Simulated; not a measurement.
## Si₈HF: single-point calculation

- system: Si₈HF (slab, 10 atoms in the cell)
- method: DFT PBE+D3(BJ), scalar-relativistic, plane waves, PAW, PAW set soft_1, no spin polarisation

Figures and captions count atoms from 1; the log counts them from 0 in places.

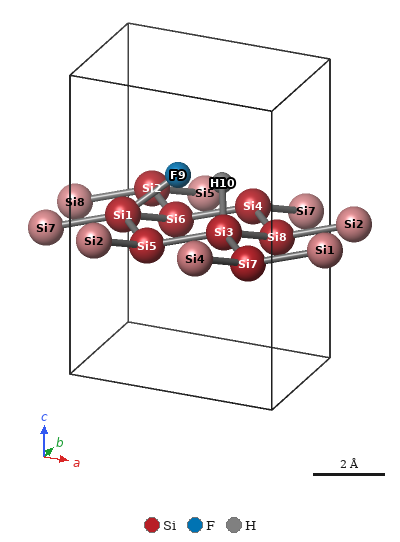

*The structure (ball-and-stick view of the cell of the calculation, with the vacuum cut short, seen slightly off an axis; neighbours outside the cell are drawn fainter; atoms are numbered from 1 in the order of the input).*

Input file
```yaml
crystal:
  lattice:
    - [7.6950509495, 0.0, 0.0]
    - [-3.8475254748, 6.6641096057, 0.0]
    - [0.0, 0.0, 18.4707979143]
  atoms:
    - { symbol: Si, position: [0.1666666667, 0.3333333333, 0.2420468209] }
    - { symbol: Si, position: [0.1666666667, 0.8333333333, 0.2420468209] }
    - { symbol: Si, position: [0.6666666667, 0.3333333333, 0.2420468209] }
    - { symbol: Si, position: [0.6666666667, 0.8333333333, 0.2420468209] }
    - { symbol: Si, position: [0.3333333333, 0.1666666667, 0.2165580512] }
    - { symbol: Si, position: [0.3333333333, 0.6666666667, 0.2165580512] }
    - { symbol: Si, position: [0.8333333333, 0.1666666667, 0.2165580512] }
    - { symbol: Si, position: [0.8333333333, 0.6666666667, 0.2165580512] }
    - { symbol: F, position: [0.3911638135, 0.5, 0.3026830752] }
    - { symbol: H, position: [0.6088361865, 0.5, 0.3026830752] }
basis:
  ecutwfc: 420
kpoints:
  mp_grid: { grid: [6, 6, 1] }
hamiltonian:
  xc: pbe
  pseudopotentials: { kind: paw, paw: { folder: soft_1 } }
  dispersion: d3bj
scf:
  occupations: { method: gaussian, width: 0.1 }
output:
  forces: true
  eigenvalues: true
  write_density: true
  write_potential: true
  elf: true
  volumetric_format: npy
efield:
  axis: 3
  dipole_correction: true
  ramp_width: 0.04
```

Command:
```bash
dft run input.yaml --threads 1 --pin off --max-ram 3072MiB --backend cpu --events-out ev --progress --plain --runs-dir out
```

The program's output
```
Engine: dft, aarch64-unknown-linux-gnu
Pseudopotentials: kind: paw
Pseudopotential: Si, paw, valence charge 4, recommended cutoff 420 eV (normal), [file]
Pseudopotential: F, paw, valence charge 7, recommended cutoff 420 eV (normal), [file]
Pseudopotential: H, paw, valence charge 1, recommended cutoff 420 eV (normal), [file]
Functional definition: PBE
  parameter kappa = 0.804
  parameter beta = 0.06672455060314922
  exchange = pbe_x(kappa = kappa, mu = beta*pi^2/3)
  correlation = pbe_c(beta = beta)
Crystal: 10 atoms, lattice volume = 947.195 Å³
Basis set: ecut = 420 eV, 18439 PW (Γ), exchange–correlation on 108×108×250 points (8 copies of the dense FFT grid, shifted against one another)
Bands: 30, of which v1, the nominal top of the filled ones, is band 20 counted from 1 (19 counted from 0)
Symmetry: 1 space group operations
Space group: P1 (ITA 1), of the structure as read, at distance tolerance 9.8e-5 Å
k-points: 20 of 36 (time reversal used)
Non-local potential: Si, projectors of the file, l = 0: 2, l = 1: 2, l = 2: 1
Non-local potential: F, projectors of the file, l = 0: 2, l = 1: 2, l = 2: 1
Non-local potential: H, projectors of the file, l = 0: 2, l = 1: 1
PAW form: soft (Blöchl's): semilocal exchange-correlation on the pseudo side does not see the compensation charge
PAW one-centre angular grid: Si, 110 points (default); XC on 64 Gauss nodes
PAW one-centre angular grid: F, 110 points (default); XC on 64 Gauss nodes
PAW one-centre angular grid: H, 110 points (default); XC on 64 Gauss nodes
Initial density: superposition of atomic densities (neutral atoms: chi_scale 0, normalization atom)
Initial wavefunctions: pseudopotential atomic-orbital guess
Functional: x = pbe(κ = 0.804, μ = 0.2195149727645171), c = pbe(β = 0.06672455060314922)
SCF iter   1: F=—  HF=-5906.926508 eV  |F-HF|=—  |Δ(HF+E_count)|=         —  Δρ=2.46e-2  dr2=6.02e0  ethr=3.10e-3  p=0.000 e·Å  D=7.72e-8 V/Å  ΔV_dip=-0.00 eV  dr2_dipole=1.48e-2  V_vac-E_F(+/−)=5.86/5.86 eV  ⟨swp⟩=14.7  Hψ=5103  notcnv=0
efield: sawtooth ramp at fractional position 0.7396 (placed from the atoms, in the widest stretch of the axis that holds none; the zero of the levels goes with the place), width 0.0400; the density the first Hamiltonian is built on has a dipole p = 0.000 e·Å; the dipole correction subtracts the counter field D = 7.72e-8 V/Å, which shifts the + side's vacuum level by -0.00 eV against the − side's; the planar-averaged density in the ramp window peaks in size at 3.4e-7 e/Å³
preconditioner: auto → LDOS  [insulator: Δε(μ)=0.109 eV  Ē_g=7.955 eV  σ=0.100 eV  W_gap=0.56  n_scr=50 (ndim 8)  ℏωp=7.4 eV  f_vac=0.682  D(μ)=1.17/eV (n_scr^D=2)  ε∞_Penn≈1.9  β→1.0]
SCF iter   2: F=—  HF=-5906.032908 eV  |F-HF|=—  |Δ(HF+E_count)|=   8.94e-1  Δρ=2.39e-2  dr2=4.51e0  ethr=3.10e-3  p=-0.068 e·Å  D=-1.29e-2 V/Å  ΔV_dip=0.24 eV  dr2_dipole=2.65e-2  V_vac-E_F(+/−)=4.15/3.91 eV  ⟨swp⟩=5.1  Hψ=1894  notcnv=0  defer=51
SCF iter   3: F=—  HF=-5905.176069 eV  |F-HF|=—  |Δ(HF+E_count)|=   8.57e-1  Δρ=5.85e-3  dr2=2.49e-1  ethr=3.10e-3  p=-0.039 e·Å  D=-7.42e-3 V/Å  ΔV_dip=0.14 eV  dr2_dipole=2.56e-3  V_vac-E_F(+/−)=4.66/4.52 eV  ⟨swp⟩=3.2  Hψ=1452  notcnv=0  defer=52
SCF iter   4: F=—  HF=-5905.129193 eV  |F-HF|=—  |Δ(HF+E_count)|=   4.69e-2  Δρ=6.44e-4  dr2=6.28e-3  ethr=6.21e-4  p=-0.054 e·Å  D=-1.03e-2 V/Å  ΔV_dip=0.19 eV  dr2_dipole=1.11e-5  V_vac-E_F(+/−)=4.63/4.44 eV  ⟨swp⟩=2.0  Hψ=1298  notcnv=0  defer=52
SCF iter   5: F=—  HF=-5905.128651 eV  |F-HF|=—  |Δ(HF+E_count)|=   5.42e-4  Δρ=1.72e-4  dr2=5.21e-4  ethr=1.57e-5  p=-0.052 e·Å  D=-9.99e-3 V/Å  ΔV_dip=0.18 eV  dr2_dipole=1.15e-6  V_vac-E_F(+/−)=4.59/4.41 eV  ⟨swp⟩=2.3  Hψ=858  notcnv=0  defer=52
SCF iter   6: F=—  HF=-5905.128716 eV  |F-HF|=—  |Δ(HF+E_count)|=   6.47e-5  Δρ=5.78e-5  dr2=8.35e-5  ethr=1.30e-6  p=-0.053 e·Å  D=-1.01e-2 V/Å  ΔV_dip=0.19 eV  dr2_dipole=1.06e-6  V_vac-E_F(+/−)=4.59/4.40 eV  ⟨swp⟩=2.1  Hψ=899  notcnv=0  defer=52
SCF iter   7: F=—  HF=-5905.128649 eV  |F-HF|=—  |Δ(HF+E_count)|=   6.64e-5  Δρ=2.05e-5  dr2=6.33e-6  ethr=2.09e-7  p=-0.052 e·Å  D=-9.98e-3 V/Å  ΔV_dip=0.18 eV  dr2_dipole=1.05e-7  V_vac-E_F(+/−)=4.59/4.40 eV  ⟨swp⟩=2.2  Hψ=891  notcnv=0  defer=52
SCF iter   8: F=—  HF=-5905.128655 eV  |F-HF|=—  |Δ(HF+E_count)|=   5.80e-6  Δρ=6.85e-6  dr2=5.81e-7  ethr=1.58e-8  p=-0.052 e·Å  D=-1.00e-2 V/Å  ΔV_dip=0.19 eV  dr2_dipole=4.27e-9  V_vac-E_F(+/−)=4.58/4.40 eV  ⟨swp⟩=2.2  Hψ=889  notcnv=0  defer=52
SCF iter   9: F=-5905.128656 eV  HF=-5905.128656 eV  |F-HF|=2.05e-7  |Δ(HF+E_count)|=   1.04e-6  Δρ=2.01e-6  dr2=4.99e-8  ethr=2.50e-10  p=-0.052 e·Å  D=-1.00e-2 V/Å  ΔV_dip=0.19 eV  dr2_dipole=9.30e-11  V_vac-E_F(+/−)=4.58/4.40 eV  ⟨swp⟩=25.4  Hψ=6796  notcnv=0
SCF 1 converged in 9 iterations: F = -5905.128656 eV  dr2 = 4.99e-8
  greatest PAW one-centre occupation: 0.937 electrons in one spin orbital (limit 2), on the F atom at site 8 (counted from 0), in its partial waves of l = 0
```

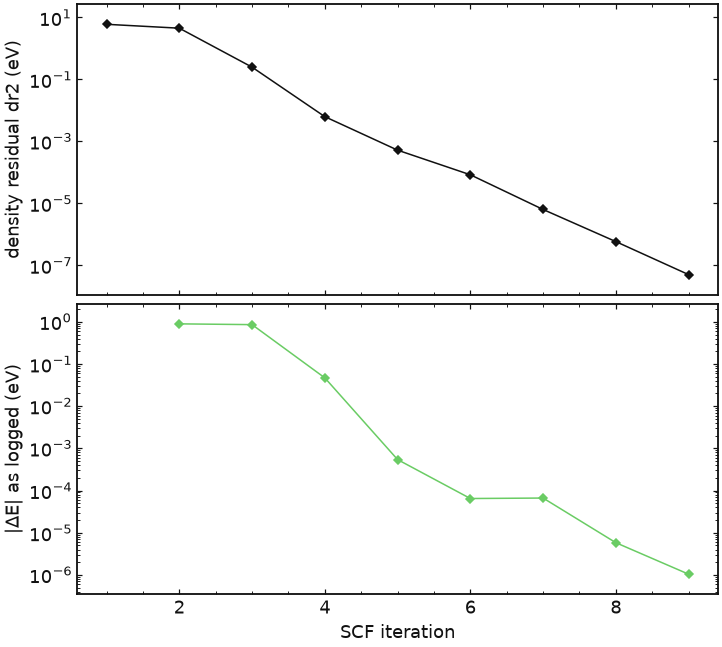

*Convergence of the self-consistent field: density residual dr2 and size of the energy change against the SCF iteration.*

The residual falls at every step.

```
WARN: The input density's exchange-correlation potential varies sharply where the density is thin. Do not read a vacuum level from v_tot or v_xc, or from such a field of the output density. On a cell that repeats whose density bears no net charge and no dipole along the vacuum's axis use v_es (v_loc + v_h of the components); under efield.dipole_correction with no amplitude use v_es + v_field, which holds any external_charges[].barrier, or the levels of the report's work_function block, which leave it out; under a non-zero efield.amplitude the vacuum is tilted and has no level; on a cell that repeats and bears such a dipole with no correction it is tilted too, and efield.dipole_correction with no amplitude gives each side of its ramp a level where efield: is served; in a cell that repeats whose density bears a net charge (total_charge, or a fill off its count) it is curved and has none; of a slab under crystal.periodic whose density bears no net charge use v_es, which has a level on each side, short of where the two are joined; of another it falls or rises all the way out and has none; of a slab beside external_charges read slab_vacuum_level instead, which it has where they leave it neutral. The grid or the basis barely resolves most such structure, and the values can differ between equally converged runs; as a rule a tighter scf.convergence.dr2_threshold does not remove it. Where the density itself ripples (under the LDA too) a higher basis.ecutwfc lessens it. The files hold the spikes' plane waves up to the density's cutoff. Files: v_tot and the like, and their columns of v_z.tsv (output.write_potential); v_xc and the like, and their columns of v_comp_z.tsv (output.write_potential_components); where files of the output density stand in their place, no point of their own thin density is over the threshold below, and this is of outcome.potential() and, of a run that writes arrays (npy), the arrays of these names. Measured: with its Gaussian average of σ = 0.25 Å subtracted twice, the exchange-correlation potential is over 0.1 eV at 114 of the grid points where the equally averaged density (valence and model cores) is under 1e-3 e/Å³, and 0.134 eV at the most among them, at an averaged density of 1.4e-7 e/Å³. See output.write_potential in the manual, Limitations
SCF converged after 9 iterations
Free energy (F): -5905.128656 eV
Harris-Foulkes:  -5905.128656 eV  (|F-HF|=2.05e-7)
Internal energy: -5905.120739 eV  (E = F + TS)
E sigma→0 (E₀):  -5905.124698 eV
Entropy (-TS):   -0.007917 eV (-0.792 meV/atom)
Fermi energy:    -2.506940 eV
Dipole field:    D = -0.010025 V/Å  (p = -0.052478 e·Å, saw-weighted, corrected)
Work function:   Φ+ = 4.5847 eV   Φ− = 4.3995 eV
Levels:          The Fermi level and band energies are counted from a zero that moves with the ramp; work functions are not
--- Per-component energies (eV) ---
  E_band       = -350.780531
  E_kinetic    = 527.506326
  E_local      = -7458.374340  (includes V_loc(G=0)·N_el)
  E_nonlocal   = 271.207317
  E_hartree    = 3438.387897
  E_xc         = -531.265412
  E_vxc        = -483.317169  (∫ρ·V_xc dr)
  E_paw        = -4296.399693  (= ΣΔE_a)
  E_vpaw       = -84.462994  (= ΣTr[D̂ρ^β])
  E_aug_tail   = 0.000323  (compensation charges beyond the density's cutoff)
  E_efield     = 0.000263  (sawtooth field / dipole correction)
  E_vefield    = -0.115336  (∫n·V_field dr)
  E_ewald      = 2145.386717
  E_disp       = -1.570138  (pairwise vdW)
  E_smearing   = -0.007917  (= −TS)
  E_closure    = 0.000000  (closes the sum)
  Σ components = -5905.128656   (vs F -5905.128656, Δ=0.00e0)
--- Forces (eV/Å), atoms counted from 1 ---
  atom   1  Si     0.31649002     0.25865023    -0.12092902
  atom   2  Si     0.23171774     0.34969020    -0.12072616
  atom   3  Si    -0.67511983     0.28643326     0.44551080
  atom   4  Si    -0.08990757     0.56867061    -0.14717145
  atom   5  Si    -0.17471991    -0.84450243    -0.34535622
  atom   6  Si    -0.64849213     0.52520085    -0.58709398
  atom   7  Si     0.34309654    -0.25291520    -0.08921887
  atom   8  Si    -0.15575705     0.15418910    -0.09135640
  atom   9  F     -0.46491288    -0.63120937     1.62264797
  atom  10  H      1.31762105    -0.41419268    -0.56628168
  max |Σ_I F_I| component: 2.50e-5 eV/Å
--- Band table (eV; the first three rows and the last of 20) ---
  k-point 0: bands = ["-27.2137", "-13.8274", "-12.3664", "-11.8694", "-11.4461", "-10.3805", "-10.2247", "-10.0638", "-8.9179", "-8.3885", "-7.7697", "-6.3679", "-5.3107", "-5.0987", "-4.9319", "-4.3477", "-3.8981", "-3.5979", "-3.4190", "-3.2355", "-2.2755", "-1.9829", "-1.7490", "-1.5921", "-1.3739", "-1.2873", "-0.5960", "-0.1909", "0.4628", "0.8747"]
  k-point 1: bands = ["-27.2137", "-13.7531", "-12.4014", "-12.1322", "-11.5366", "-10.3410", "-9.9885", "-9.7563", "-8.8942", "-8.4274", "-7.7095", "-6.3554", "-5.5145", "-5.4150", "-4.9839", "-4.6080", "-4.1462", "-3.8808", "-3.6097", "-2.9906", "-2.2020", "-1.8324", "-1.5898", "-1.3089", "-1.0438", "-0.8419", "-0.3100", "-0.1021", "0.6038", "1.1056"]
  k-point 2: bands = ["-27.2137", "-13.5330", "-12.6962", "-12.4049", "-11.6267", "-10.2511", "-9.6253", "-9.2806", "-8.6681", "-8.5122", "-7.5444", "-6.4729", "-5.9637", "-5.8367", "-5.4070", "-4.7747", "-4.6720", "-4.1674", "-3.6969", "-2.9313", "-1.9489", "-1.5314", "-1.2487", "-1.0627", "-0.4602", "-0.2207", "0.2492", "0.3882", "1.1544", "1.6064"]
  k-point 19: bands = ["-27.2137", "-13.3190", "-13.0726", "-12.1932", "-11.7897", "-10.3942", "-9.7625", "-8.7743", "-8.6235", "-8.0769", "-7.1044", "-6.8678", "-6.4988", "-5.9630", "-5.6981", "-4.8416", "-4.6996", "-4.3388", "-3.8917", "-3.1630", "-2.1592", "-1.1772", "-1.0432", "-0.4517", "-0.0926", "0.1473", "0.3331", "1.7067", "1.7292", "1.7818"]
```

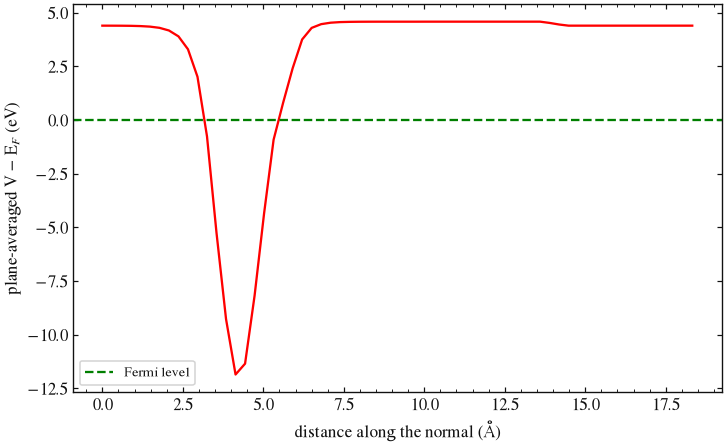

*Plane average of the electrostatic potential energy of an electron across the cell, from the Fermi level.*

The vacuum level lies 4.58 eV above the Fermi level on the upper side and 4.40 eV on the lower.

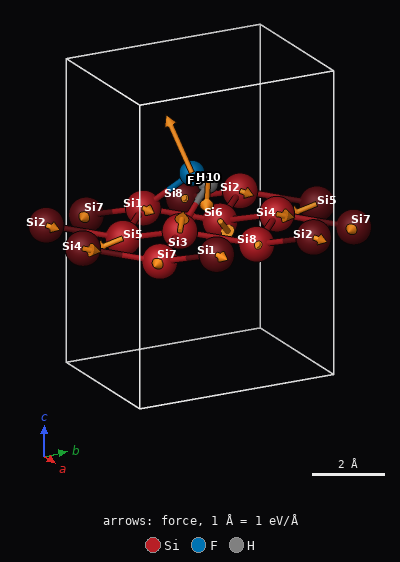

*Forces on the atoms as orange arrows (ball-and-stick view of the cell of the calculation, with the vacuum cut short, seen slightly off an axis; neighbours outside the cell are drawn fainter; atoms are numbered from 1 in the order of the input).*

The largest act on F9 (1.80 eV/Å); H10 (1.49 eV/Å); Si6 (1.02 eV/Å); Si5 (0.93 eV/Å), among others. The geometry is not a stationary point of this energy.

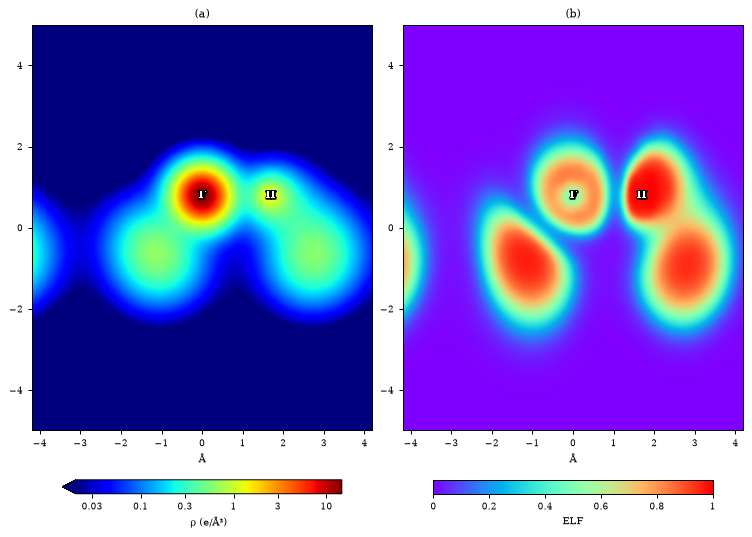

*(a) valence pseudo-density; (b) ELF on the (010) plane of the calculation cell, a cut from vacuum to vacuum.*

The density dies away to nearly zero in the vacuum. The fields are those of the smooth PAW valence density.

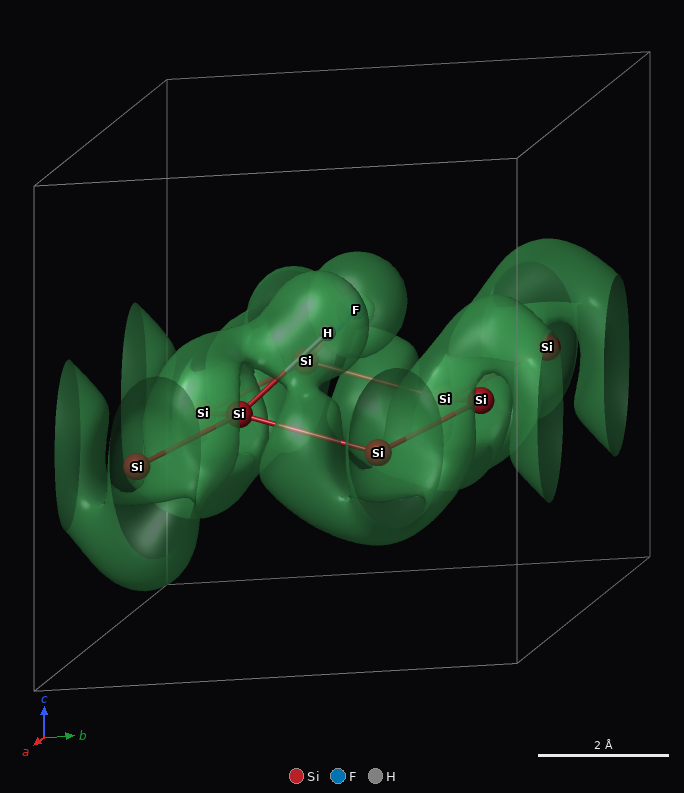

*Isosurface of the electron localisation function at 0.7 (green), seen slightly off an axis. Core shells and regions of very low density are left out. Sticks mark near contacts.*

Counts are for one cell; the picture repeats the cell along the surface. Along the contacts the grid gives the following. Si–F (1.92 Å): the ELF peaks at about 0.80 between the atoms.

Results in brief

| quantity | value |
| --- | --- |
| outcome | converged |
| electrons treated | 40 |
| free energy | −5905.1287 eV |
| work function, top face | 4.58 eV |
| work function, bottom face | 4.40 eV |
| Fermi energy | −2.507 eV |
| gap on the k-point mesh | 0.08 eV |
| work function (upper face) | 4.58 eV |
| largest force (length of the vector) | 1.802 eV/Å |
| hardware | 1 thread of Arm Neoverse N1, 98 GiB of memory available, shared host |
| wall time | 2.3 min |
| peak memory | 0.96 GiB |

Remarks

Warnings of the run: the exchange-correlation potential is rough where the density is thin.
